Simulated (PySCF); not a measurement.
## Run report: CH7AlSi, geometry relaxation

System: CH7AlSi, SMILES [AlH2][CH2][SiH3].
Method: PBE0-D3(BJ)/ma-def2-SVP geometry optimisation, gas phase (PySCF 2.14.0).

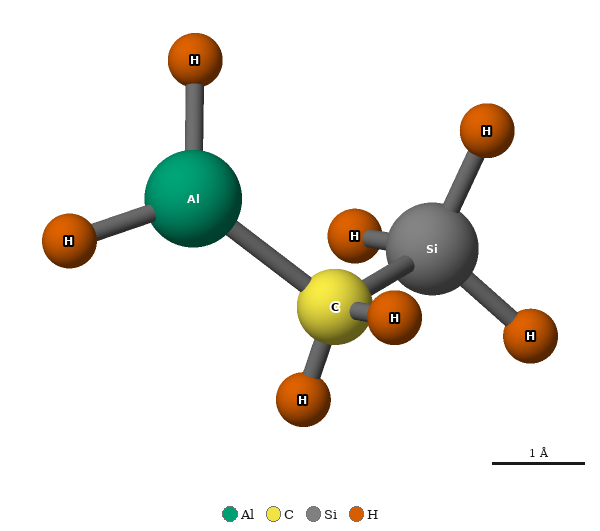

Fig. 1: The starting structure (ball-and-stick view, seen at a tilt). Sticks mark near contacts.

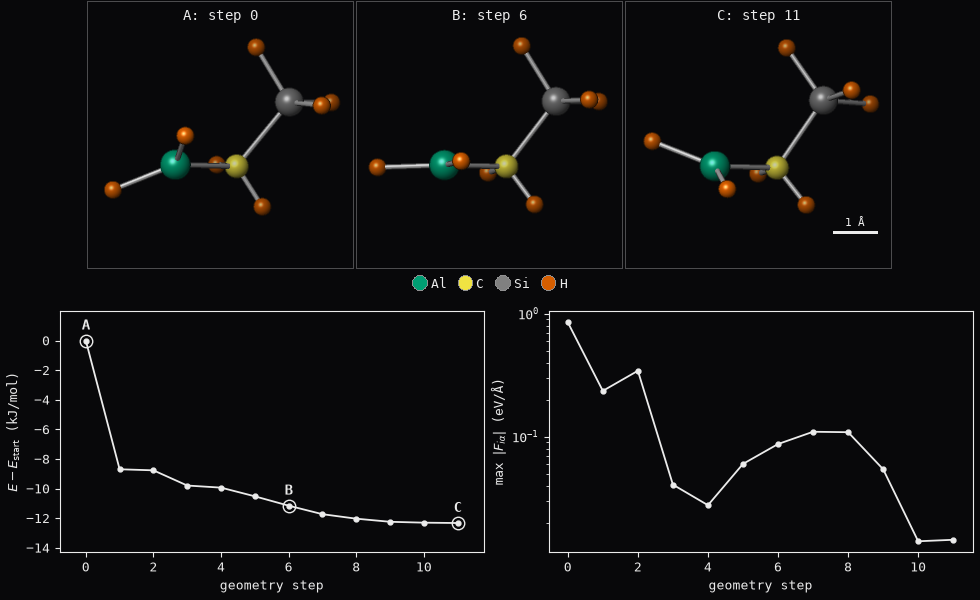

Fig. 2: Frames of the relaxation (ball-and-stick view, seen at a tilt) above the curves, on which the letters mark them (steps are counted from 0).

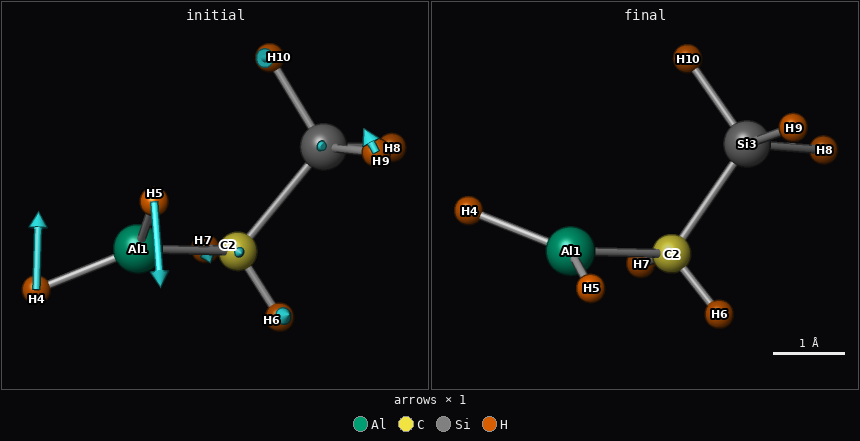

Fig. 3: Before (left) and after (right) the relaxation, at one scale (ball-and-stick view, seen at a tilt). The teal arrows give the displacements, at true length. The energy falls by 12.3 kJ/mol in 11 geometry steps. Largest force component: 0.85 eV/Å at the start, 0.015 eV/Å at the end. The largest move after the best rigid fit is that of H5, 1.24 Å. Largest moves by element: H 1.24 Å, Si 0.15 Å, C 0.13 Å, Al 0.07 Å. Among the contacts that change: Al1–H4 1.552 → 1.591 Å, C2–Si3 1.911 → 1.877 Å, Al1–C2 1.985 → 1.955 Å, Si3–H10 1.470 → 1.498 Å. Among the angles that change: H4–Al1–H5 112.8° → 120.2°, C2–Al1–H4 125.0° → 119.9°, Al1–C2–H6 112.7° → 109.4°. (Atoms are counted from 1 in the order of the input.)

These pictures come from the run below.

## Input
```
{"job": {"xc": "PBE0", "basis": "ma-def2-SVP", "d3": "d3bj", "grid": 1, "kind": "geom"}, "charge": 0, "multiplicity": 1}
Al     1.747607     0.388106     0.019994
C      0.105557    -0.717074    -0.128707
Si    -1.409194     0.140601     0.660541
H      3.192888    -0.170602     0.100460
H      1.694839     1.937518     0.111012
H     -0.146102    -0.963316    -1.169528
H      0.253157    -1.686068     0.369570
H     -2.576483    -0.750365     0.616970
H     -1.736066     1.373938    -0.060636
H     -1.108438     0.456569     2.064033
```

The first line tells a small driver script what to run in PySCF; the rest is the geometry in Å.

Launch command:
```bash
OMP_NUM_THREADS=1 python <driver script> task.json out
```

## What the program printed
```
step   0  E = -573.72934000  max force = 0.016513
step   1  E = -573.73265125  max force = 0.004577
step   2  E = -573.73267832  max force = 0.006666
step   3  E = -573.73306949  max force = 0.000791
step   4  E = -573.73312370  max force = 0.000539
step   5  E = -573.73334688  max force = 0.001166
step   6  E = -573.73358801  max force = 0.001693
step   7  E = -573.73380687  max force = 0.002130
step   8  E = -573.73392257  max force = 0.002111
step   9  E = -573.73400230  max force = 0.001055
step  10  E = -573.73402500  max force = 0.000274
step  11  E = -573.73403420  max force = 0.000283
optimisation converged
```

## Trajectory as extended XYZ (Å, eV, eV/Å), 11 of the 12 frames kept, from step=0 to step=11
```
10
Properties=species:S:1:pos:R:3:forces:R:3 step=0 energy=-15611.97054
Al    1.7476    0.3881    0.0200   -0.5534  -0.4036  -0.1156
C     0.1056   -0.7171   -0.1287   -0.1251   0.6281   0.4552
Si   -1.4092    0.1406    0.6605    0.8491  -0.6902  -0.5226
H     3.1929   -0.1706    0.1005    0.4872  -0.4545   0.0166
H     1.6948    1.9375    0.1110   -0.2478   0.5989   0.0038
H    -0.1461   -0.9633   -1.1695    0.0170   0.0707  -0.2665
H     0.2532   -1.6861    0.3696    0.0910  -0.1443   0.1147
H    -2.5765   -0.7504    0.6170   -0.4725  -0.2703   0.0452
H    -1.7361    1.3739   -0.0606   -0.1089   0.4968  -0.2327
H    -1.1084    0.4566    2.0640    0.0632   0.1683   0.5018
10
Properties=species:S:1:pos:R:3:forces:R:3 step=1 energy=-15612.06065
Al    1.7631    0.4640   -0.0155    0.0546   0.1064   0.0811
C     0.1396   -0.6335   -0.0718   -0.0282  -0.2354  -0.0478
Si   -1.4401    0.0439    0.6802    0.1741   0.2004   0.0367
H     3.2032   -0.2477    0.0186   -0.1764   0.0799  -0.0153
H     1.6650    2.0643    0.0061    0.0197  -0.1499  -0.0294
H    -0.0604   -0.8587   -1.1405    0.0103   0.0277   0.0475
H     0.3759   -1.6116    0.3906   -0.0060   0.0386  -0.0431
H    -2.5987   -0.9018    0.6232    0.0378  -0.0394  -0.0355
H    -1.8252    1.3051   -0.0281   -0.0473  -0.0155   0.0148
H    -1.2037    0.3859    2.1211   -0.0386  -0.0128  -0.0089
10
Properties=species:S:1:pos:R:3:forces:R:3 step=2 energy=-15612.06138
Al    1.7295    0.3816    0.0120    0.1810   0.0226  -0.0534
C     0.1096   -0.7021   -0.1246    0.0040   0.0837   0.0027
Si   -1.3584    0.1273    0.6866   -0.3428  -0.0735   0.0348
H     3.1635   -0.3199    0.0815   -0.0526   0.0654   0.0207
H     1.6004    1.9763    0.0418    0.0245  -0.1100  -0.0036
H    -0.1294   -0.8563   -1.1950   -0.0036   0.0404   0.0200
H     0.2685   -1.7076    0.3015    0.0270   0.0079   0.0167
H    -2.5707   -0.7611    0.6656    0.0386   0.0787   0.0329
H    -1.7159    1.4070   -0.0107    0.0734  -0.0785   0.0137
H    -1.0790    0.4671    2.1242    0.0504  -0.0368  -0.0844
10
Properties=species:S:1:pos:R:3:forces:R:3 step=3 energy=-15612.07203
Al    1.7471    0.4278    0.0070   -0.0264  -0.0172  -0.0155
C     0.1207   -0.6558   -0.1220    0.0161  -0.0212   0.0291
Si   -1.3985    0.0733    0.6991   -0.0195   0.0057  -0.0310
H     3.1714   -0.2735    0.0835    0.0312  -0.0173   0.0154
H     1.6458    2.0136    0.0207   -0.0031   0.0407  -0.0078
H    -0.1077   -0.7960   -1.1965   -0.0111   0.0182  -0.0052
H     0.3224   -1.6650    0.2787    0.0026  -0.0056  -0.0038
H    -2.5751   -0.8525    0.6593    0.0043   0.0003   0.0066
H    -1.7864    1.3465    0.0159   -0.0012   0.0034   0.0122
H    -1.1218    0.3925    2.1371    0.0072  -0.0069   0.0001
10
Properties=species:S:1:pos:R:3:forces:R:3 step=4 energy=-15612.07350
Al    1.7402    0.4420   -0.0216   -0.0090  -0.0104   0.0081
C     0.1169   -0.6490   -0.1333    0.0165  -0.0052   0.0031
Si   -1.3912    0.0559    0.7292    0.0019   0.0097  -0.0277
H     3.1666   -0.2567    0.0771    0.0082  -0.0031   0.0097
H     1.6375    2.0301   -0.0380   -0.0058   0.0062  -0.0144
H    -0.1338   -0.7613   -1.2065   -0.0123   0.0103   0.0011
H     0.3305   -1.6664    0.2385    0.0033  -0.0038  -0.0005
H    -2.5641   -0.8737    0.6929   -0.0019  -0.0060   0.0031
H    -1.7939    1.3404    0.0773   -0.0079   0.0083   0.0082
H    -1.0907    0.3497    2.1673    0.0070  -0.0058   0.0093
10
Properties=species:S:1:pos:R:3:forces:R:3 step=6 energy=-15612.08614
Al    1.6809    0.5254   -0.1748    0.0541   0.0375   0.0458
C     0.0655   -0.5744   -0.2666   -0.0366   0.0753  -0.0870
Si   -1.3023   -0.0703    0.9168    0.0761  -0.0297   0.0466
H     3.0903   -0.1345    0.1854   -0.0680   0.0338  -0.0163
H     1.5795    2.0964   -0.4491    0.0054  -0.0866  -0.0022
H    -0.3603   -0.4556   -1.2825    0.0187  -0.0394   0.0027
H     0.3155   -1.6408   -0.1347   -0.0181   0.0048   0.0207
H    -2.4566   -1.0212    0.9048   -0.0161  -0.0082  -0.0163
H    -1.8041    1.2914    0.5596   -0.0151   0.0168  -0.0090
H    -0.7908   -0.0046    2.3241   -0.0005  -0.0044   0.0150
10
Properties=species:S:1:pos:R:3:forces:R:3 step=7 energy=-15612.09209
Al    1.6229    0.6264   -0.2091    0.0655   0.0840   0.0061
C     0.0157   -0.4682   -0.3948   -0.0878   0.0544  -0.0108
Si   -1.2251   -0.2117    0.9933    0.1095  -0.0247   0.0761
H     2.9527    0.0029    0.4212   -0.0822   0.0306  -0.0412
H     1.5850    2.1598   -0.6615    0.0169  -0.0982   0.0271
H    -0.5195   -0.1973   -1.3235    0.0627  -0.0476  -0.0391
H     0.2865   -1.5372   -0.4471   -0.0260   0.0055   0.0130
H    -2.3443   -1.2025    0.9710   -0.0205  -0.0080  -0.0279
H    -1.8031    1.1644    0.9038   -0.0212   0.0113  -0.0044
H    -0.5528   -0.3237    2.3298   -0.0169  -0.0071   0.0012
10
Properties=species:S:1:pos:R:3:forces:R:3 step=8 energy=-15612.09524
Al    1.4835    0.6977   -0.5407   -0.0215  -0.0038   0.1086
C    -0.0477   -0.4994   -0.3424   -0.0147   0.1034   0.0269
Si   -1.0712   -0.2309    1.2095    0.0086  -0.0852   0.0358
H     2.8753    0.3186    0.1268    0.0408  -0.0096  -0.0212
H     1.3082    2.0775   -1.3102    0.0041   0.0070  -0.0353
H    -0.7290   -0.3405   -1.1964   -0.0150  -0.0721  -0.0532
H     0.2773   -1.5551   -0.3412   -0.0069   0.0109  -0.0310
H    -2.2595   -1.1414    1.2457   -0.0074   0.0320   0.0135
H    -1.5621    1.1815    1.2932    0.0045   0.0016  -0.0227
H    -0.2576   -0.4976    2.4389    0.0074   0.0158  -0.0214
10
Properties=species:S:1:pos:R:3:forces:R:3 step=9 energy=-15612.09741
Al    1.5326    0.7143   -0.3848   -0.0020  -0.0163   0.0043
C    -0.0215   -0.4704   -0.3778    0.0143  -0.0543   0.0283
Si   -1.1416   -0.2527    1.1132   -0.0325   0.0241  -0.0096
H     2.8847    0.2284    0.2961    0.0240   0.0035   0.0052
H     1.4381    2.1590   -1.0424   -0.0045   0.0105  -0.0100
H    -0.6284   -0.3110   -1.2862   -0.0236   0.0211  -0.0002
H     0.3166   -1.5230   -0.3780    0.0105   0.0216  -0.0106
H    -2.2977   -1.2035    1.1064    0.0087   0.0011   0.0013
H    -1.6913    1.1406    1.1549    0.0063  -0.0112   0.0043
H    -0.3734   -0.4704    2.3813   -0.0010  -0.0001  -0.0129
10
Properties=species:S:1:pos:R:3:forces:R:3 step=10 energy=-15612.09803
Al    1.5300    0.6966   -0.4211   -0.0049   0.0017   0.0040
C    -0.0317   -0.4786   -0.3634    0.0090   0.0051  -0.0054
Si   -1.1296   -0.2399    1.1406   -0.0128  -0.0066  -0.0141
H     2.9033    0.2287    0.2340   -0.0062  -0.0017  -0.0045
H     1.4166    2.1289   -1.1056    0.0023  -0.0013  -0.0011
H    -0.6566   -0.3097   -1.2590    0.0031   0.0011   0.0081
H     0.2953   -1.5337   -0.3723    0.0032  -0.0020   0.0024
H    -2.2961   -1.1772    1.1466   -0.0017   0.0007   0.0066
H    -1.6612    1.1594    1.1820    0.0021   0.0036   0.0017
H    -0.3523   -0.4634    2.4009    0.0060  -0.0007   0.0022
10
Properties=species:S:1:pos:R:3:forces:R:3 step=11 energy=-15612.09828
Al    1.5128    0.7035   -0.4538   -0.0005  -0.0048   0.0086
C    -0.0357   -0.4857   -0.3553   -0.0075   0.0145  -0.0063
Si   -1.1148   -0.2408    1.1611    0.0049  -0.0055   0.0013
H     2.8971    0.2591    0.1930    0.0040  -0.0008  -0.0009
H     1.3799    2.1207   -1.1651   -0.0022   0.0006  -0.0023
H    -0.6753   -0.3294   -1.2425   -0.0005  -0.0059  -0.0029
H     0.2996   -1.5381   -0.3588    0.0033  -0.0020   0.0001
H    -2.2886   -1.1688    1.1813   -0.0018   0.0008   0.0023
H    -1.6344    1.1629    1.2117   -0.0006   0.0017  -0.0007
H    -0.3229   -0.4724    2.4109    0.0011   0.0014   0.0007
```

## Key numbers

- outcome: converged
- total energy: −573.734034 hartree
- dipole moment: 1.00 D
- point group: Cs
- hardware: 1 CPU thread, shared host
- wall time: 24 s
- peak memory: 0.39 GiB

Hardware: one thread of Arm Neoverse V2. The machine was shared with other jobs.
